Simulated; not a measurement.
**Single-point calculation, with input and output: LaBi**

System: LaBi (Fm-3m, 2 atoms in the cell).
Method: DFT PBE, scalar-relativistic, plane waves, PAW, no spin polarisation.

The structure was built on a prototype by a generator; it need not be a known phase.

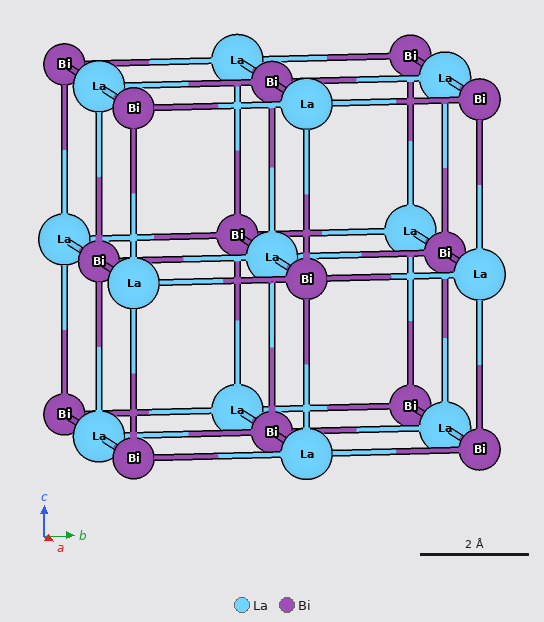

*The input geometry (ball-and-stick view of the cell 4 times as large as that of the calculation, set on its symmetry axes, seen slightly off an axis). An atom can appear more than once, as a periodic image.*

Near neighbours in the periodic cell (some may lie outside the picture): La has 6 Bi at 3.29 Å; Bi has 6 La at 3.29 Å.

Summary

| quantity | value |
| --- | --- |
| outcome | converged |
| space group (tolerance 0.01 Å) | Fm-3m (225) |
| electrons treated | 26 |
| free energy | −18648.7577 eV |
| Fermi energy | 10.097 eV |
| gap on the k-point mesh | none (metallic) |
| pressure | 1.77 GPa |
| largest force (length of the vector) | under 0.001 eV/Å |
| hardware | 8 threads of Arm Neoverse V1, 24 GiB of memory available, shared host |
| peak memory | 0.31 GiB |

Spin–orbit coupling is left out, which matters for Bi.

The input
```yaml
crystal:
  lattice:
    - [0.0, 3.29340535, 3.29340535]
    - [3.29340535, 0.0, 3.29340535]
    - [3.29340535, 3.29340535, 0.0]
  atoms:
    - { symbol: La, position: [0.5, 0.5, 0.5] }
    - { symbol: Bi, position: [0.0, 0.0, 0.0] }
basis:
  ecutwfc: 420
kpoints:
  mp_grid: { grid: [6, 6, 6] }
hamiltonian:
  xc: pbe
scf:
  occupations: { method: gaussian, width: 0.1 }
output:
  forces: true
  stress: true
  eigenvalues: true
```

Run as:
```bash
dft run input.yaml --threads 8 --pin off --max-ram 14336MiB --backend cpu --events-out ev --progress --plain --runs-dir out
```

Log
```
Engine: dft, aarch64-unknown-linux-gnu
Pseudopotentials: kind: paw
Pseudopotential: La, paw, valence charge 11, recommended cutoff 420 eV (normal), La.paw
Pseudopotential: Bi, paw, valence charge 15, recommended cutoff 420 eV (normal), Bi.paw
Functional definition: PBE
  parameter kappa = 0.804
  parameter beta = 0.06672455060314922
  exchange = pbe_x(kappa = kappa, mu = beta*pi^2/3)
  correlation = pbe_c(beta = beta)
Crystal: 2 atoms, lattice volume = 71.444 Å³
Basis set: ecut = 420 eV, 1411 PW (Γ), exchange–correlation on 64×64×64 points (8 copies of the dense FFT grid, shifted against one another)
Bands: 17, of which v1, the nominal top of the filled ones, is band 13 counted from 1 (12 counted from 0)
Symmetry: 48 space group operations
Space group: Fm-3m (ITA 225), of the structure as read, at distance tolerance 4.1e-5 Å
k-points: 16 of 216
Non-local potential: La, projectors of the file, l = 0: 3, l = 1: 2, l = 2: 2, l = 3: 3
Non-local potential: Bi, projectors of the file, l = 0: 2, l = 1: 2, l = 2: 2, l = 3: 2
PAW form: soft (Blöchl's): semilocal exchange-correlation on the pseudo side does not see the compensation charge
PAW one-centre angular grid: La, 590 points (default); XC on 64 Gauss nodes
PAW one-centre angular grid: Bi, 590 points (default); XC on 64 Gauss nodes
Initial density: superposition of atomic densities (neutral atoms: chi_scale 0, normalization atom), corrected by the library's trained network
Initial wavefunctions: pseudopotential atomic-orbital guess
Functional: x = pbe(κ = 0.804, μ = 0.2195149727645171), c = pbe(β = 0.06672455060314922)
SCF iter   1: F=—  HF=-18648.757570 eV  |F-HF|=—  |Δ(HF+E_count)|=         —  Δρ=1.32e-3  dr2=2.58e-3  ethr=1.77e-3  ⟨swp⟩=4.1  Hψ=1140  notcnv=0
preconditioner: auto → none  [insulator: Δε(μ)=0.199 eV  Ē_g=5.317 eV  σ=0.100 eV  W_gap=0.83  n_scr=14 (ndim 8)  ℏωp=12.4 eV  f_vac=0.000  D(μ)=0.33/eV (n_scr^D=0)  ε∞_Penn≈6.5]
SCF iter   2: F=—  HF=-18648.757941 eV  |F-HF|=—  |Δ(HF+E_count)|=   3.70e-4  Δρ=8.12e-4  dr2=1.06e-3  ethr=9.91e-6  ⟨swp⟩=2.6  Hψ=694  notcnv=0
SCF iter   3: F=—  HF=-18648.757677 eV  |F-HF|=—  |Δ(HF+E_count)|=   2.64e-4  Δρ=3.22e-4  dr2=5.78e-5  ethr=4.06e-6  ⟨swp⟩=2.8  Hψ=482  notcnv=0
SCF iter   4: F=—  HF=-18648.757738 eV  |F-HF|=—  |Δ(HF+E_count)|=   6.11e-5  Δρ=8.34e-5  dr2=1.13e-5  ethr=2.22e-7  ⟨swp⟩=2.8  Hψ=536  notcnv=0
SCF iter   5: F=—  HF=-18648.757735 eV  |F-HF|=—  |Δ(HF+E_count)|=   3.54e-6  Δρ=1.74e-5  dr2=1.54e-7  ethr=4.33e-8  ⟨swp⟩=2.1  Hψ=355  notcnv=0
SCF iter   6: F=-18648.757735 eV  HF=-18648.757735 eV  |F-HF|=1.34e-8  |Δ(HF+E_count)|=   2.79e-7  Δρ=5.43e-6  dr2=3.12e-8  ethr=3.85e-10  ⟨swp⟩=7.1  Hψ=1362  notcnv=0
SCF 1 converged in 6 iterations: F = -18648.757735 eV  dr2 = 3.12e-8
  greatest PAW one-centre occupation: 0.986 electrons in one spin orbital (limit 2), on the Bi atom at site 1 (counted from 0), in its partial waves of l = 2
SCF converged after 6 iterations
Free energy (F): -18648.757735 eV
Harris-Foulkes:  -18648.757735 eV  (|F-HF|=1.34e-8)
Internal energy: -18648.756010 eV  (E = F + TS)
E sigma→0 (E₀):  -18648.756872 eV
Entropy (-TS):   -0.001725 eV (-0.862 meV/atom)
Fermi energy:    10.097082 eV
--- Per-component energies (eV) ---
  E_band       = -145.201550
  E_kinetic    = 495.910841
  E_local      = -1947.803141  (includes V_loc(G=0)·N_el)
  E_nonlocal   = 653.232570
  E_hartree    = 647.709165
  E_xc         = -290.046294
  E_vxc        = -291.363621  (∫ρ·V_xc dr)
  E_paw        = -16080.679394  (= ΣΔE_a)
  E_vpaw       = -350.591322  (= ΣTr[D̂ρ^β])
  E_aug_tail   = -0.000444  (compensation charges beyond the density's cutoff)
  E_ewald      = -2127.079315
  E_smearing   = -0.001725  (= −TS)
  E_closure    = -0.000000  (closes the sum)
  Σ components = -18648.757735   (vs F -18648.757735, Δ=0.00e0)
--- Forces (eV/Å), atoms counted from 1 ---
  atom   1  La     0.00000000    -0.00000000    -0.00000000
  atom   2  Bi    -0.00000000     0.00000000    -0.00000000
  max |Σ_I F_I| component: 1.20e-29 eV/Å
--- Stress (GPa, compression-positive) ---
        1.767505       0.000000      -0.000000
        0.000000       1.767505      -0.000000
       -0.000000      -0.000000       1.767505
  P = ⅓ Tr σ = 1.7675 GPa (17.675 kbar)
--- Band table (eV; the first three rows and the last of 16) ---
  k-point 0: bands = ["-22.5799", "-11.5156", "-11.5156", "-11.4654", "-11.4654", "-11.4654", "-6.2140", "-6.2140", "-6.2140", "-0.2695", "10.4020", "10.4020", "10.4020", "11.3901", "11.3901", "11.3901", "11.8796"]
  k-point 1: bands = ["-22.5760", "-11.5200", "-11.5200", "-11.4653", "-11.4640", "-11.4640", "-6.3016", "-6.2053", "-6.2053", "-0.0296", "9.0536", "9.6735", "9.6735", "11.3896", "11.6333", "11.6333", "12.0765"]
  k-point 2: bands = ["-22.5681", "-11.5292", "-11.5292", "-11.4653", "-11.4609", "-11.4609", "-6.4646", "-6.1878", "-6.1878", "0.4800", "7.5069", "8.8361", "8.8361", "11.5834", "11.9353", "11.9353", "12.1634"]
  k-point 15: bands = ["-22.5615", "-11.5211", "-11.5050", "-11.4659", "-11.4584", "-11.4543", "-6.3915", "-6.3286", "-6.2984", "0.3259", "8.5989", "8.6959", "8.9535", "11.2493", "11.9464", "12.0650", "12.0922"]
```

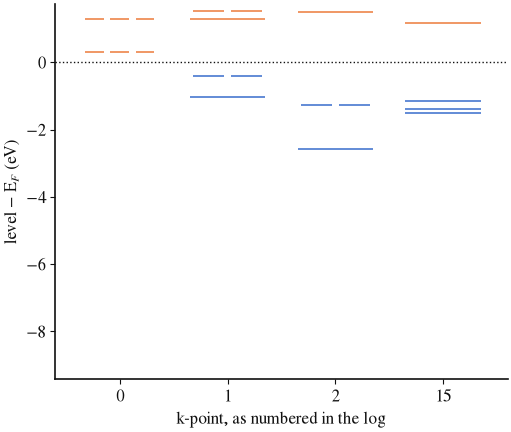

*Kohn–Sham levels near the Fermi level (dotted) at the few k-points that the log prints; levels within 0.02 eV of each other stand side by side.*

The system is metallic on the full mesh.

Time and hardware: the PBE single point behind this (2 atoms in its input) took 0.36 s of wall time on 8 threads of Arm Neoverse V1. The machine was shared with other jobs. The program was a development build.
